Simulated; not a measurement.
Run report: SiCl$_{2}$OF (charge +1), single-point calculation

SiCl$_{2}$OF, charge +1, computed with wB97M-V/cc-pVDZ, RKS.

The run did not end well. The geometry is that of the parent species in another charge or spin state. The geometry comes from this level: PBE0-D4/def2-TZVP.

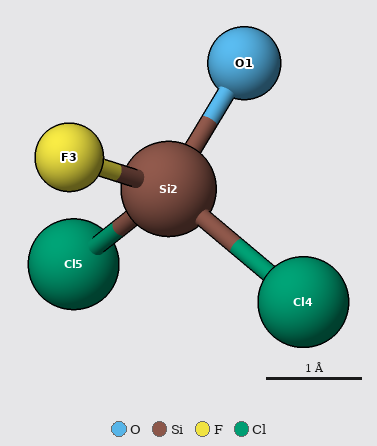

The input geometry (ball-and-stick view, seen at a tilt; atoms are numbered from 1 in the order of the input).

Input:
```yaml
basis:
  gaussian:
    orbitals: cc-pVDZ
crystal:
  periodic: [false, false, false]
  atoms:
    - {symbol: O, position_ang: [1.205200, -1.120900, 0.351000]}
    - {symbol: Si, position_ang: [0.002000, -0.037300, 0.071900]}
    - {symbol: F, position_ang: [-0.944500, 0.175500, 1.311100]}
    - {symbol: Cl, position_ang: [-1.088600, -0.815800, -1.428500]}
    - {symbol: Cl, position_ang: [0.875700, 1.725000, -0.347000]}
total_charge: 1
hamiltonian:
  xc: {name: wB97M-V}
accuracy: high
output: {orbitals: {seedname: orbitals}}
```

Run as:
```bash
dft run run.yaml --threads 1 --pin off --max-ram 3480MiB --events-out events.jsonl --progress --plain --runs-dir runs
```

What the program printed:
```
Functional definition: wB97M-V
  name "wB97M-V"
  parameter omega = 0.3/bohr
  parameter cx = 0.15
  parameter cx01 = 1.007
  parameter cx10 = 0.259
  parameter css00 = 0.443
  parameter css04 = -1.437
  parameter css10 = -4.535
  parameter css20 = -3.390
  parameter css43 = 4.278
  parameter cos00 = 1.000
  parameter cos10 = 1.358
  parameter cos20 = 2.924
  parameter cos21 = -8.812
  parameter cos60 = -1.390
  parameter cos61 = 9.142
  parameter b = 6.0
  parameter c = 0.01
  gx(w, u) = 1 - cx + cx01*u + cx10*w
  gss(w, u) = css00 + css04*u^4 + css10*w + css20*w^2 + css43*w^4*u^3
  gos(w, u) = cos00 + cos10*w + (cos20 + cos21*u)*w^2 + (cos60 + cos61*u)*w^6
  exchange = spin_sum(e_x_unif_sr(omega)*gx(b97_w, b97_u_x)) + cx*exact_x_sr(omega) + exact_x_lr(omega)
  correlation = spin_sum(e_c_pw_mod_same_spin*gss(b97_w, b97_u_same))
      + integral(e_c_pw_mod_opposite_spin*gos(b97_w_opposite, b97_u_opposite)) + vv10(b, c)
1762 factors; integrals over basis functions are off by at most 3.0e-9 eV
326 factors; integrals over basis functions are off by at most 2.3e-9 eV
mean field evaluation 1: about -37654.2904 eV, gradient 8.7e1 eV
mean field evaluation 2: about -37556.2223 eV, gradient 1.9e2 eV
mean field evaluation 4: about -37669.2649 eV, gradient 4.5e1 eV
mean field evaluation 8: about -37673.6438 eV, gradient 1.1e0 eV
mean field evaluation 16: about -37673.8548 eV, gradient 2.0e-1 eV
mean field evaluation 32: about -37673.8585 eV, gradient 9.2e-4 eV
```

What the run reported:

| quantity | value |
| --- | --- |
| outcome | stopped at the time limit |
| hardware | 1 thread of Arm Neoverse V1, 24 GiB of memory available, shared host |
| wall time | 2 min |
| peak memory | 0.32 GiB |

Diagnosis:

The run was cut off by its time limit, so the output is incomplete.
